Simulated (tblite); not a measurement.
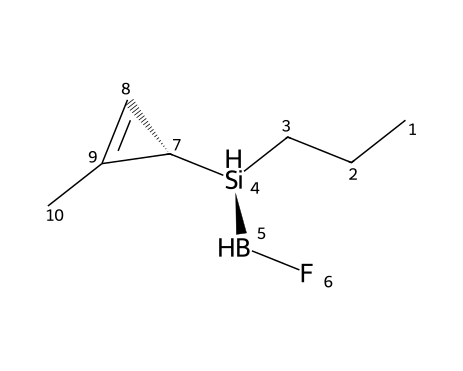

A structural formula, with wedges where it has stereocentres; small numbers name the atoms. The configuration is that of a computed structure (GFN2-xTB).

### Give the R/S and E/Z labels.

Si4: R; C7: S.

### Write the isomeric SMILES.

CCC[Si@@H](BF)[C@H]1C=C1C

Run time: the GFN2-xTB harmonic vibrations run behind this (24 atoms in its input) took 2.3 s on one thread of Arm Neoverse N1, with a peak memory of 0.18 GiB. The host was shared, so the time is rough.
